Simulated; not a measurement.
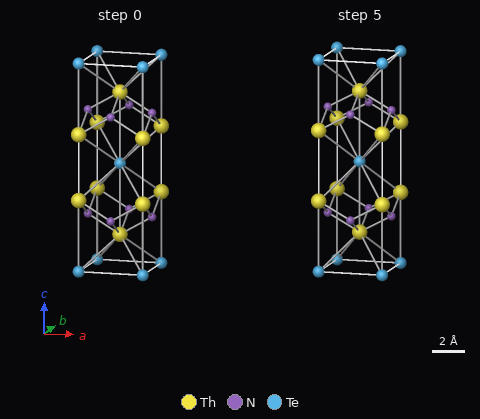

The structure of solid Th2TeN2 (built on the La2O2Te type) (coarse preliminary run) before (left) and after (right) a relaxation, at one scale.

A ball-and-stick model of the conventional cell (2 times the calculation's cell), seen slightly off an axis. Lengths and directions refer to the drawn axes.

Theory: DFT PBE, scalar-relativistic, plane waves, PAW. (plane-wave cutoff 420 eV; k-point mesh 6 × 6 × 6; occupations gaussian; smearing width 0.05 eV; no spin polarisation; cell relaxed at fixed volume; force threshold 0.04 eV/Å; at most 40 steps)

Question: Describe what moved and what it gained.

Answer: The largest moves relative to the cell, 0.12 Å, are those of Th atoms. Te and N stay in place. The drawn cell changes at constant volume: a = b 4.200 → 4.164 Å (−0.9 %), c 13.354 → 13.587 Å (+1.7 %). Near-neighbour distances that change, for instance: Te–Th 3.643 → 3.714 Å, N–Th 2.433 → 2.370 Å, Te–Th 4.567 → 4.530 Å. Among the angles between lasting bonds that change: Th–N–Th 119.3° → 122.9°. The space group stays I4/mmm (No. 139). After 4 accepted moves (5 points after the start) the energy has fallen by 65.8 meV per atom. The largest force component goes from 2.7 to 0.0034 eV/Å. Pressure: −9.42 GPa at the start and −3.98 GPa at the end. The SCF was repeated once at an unchanged geometry on a basis and grid sized afresh for the cell, which shifted the energy by 0.1 meV per atom at most. The run took about 100 core-seconds on a shared host.
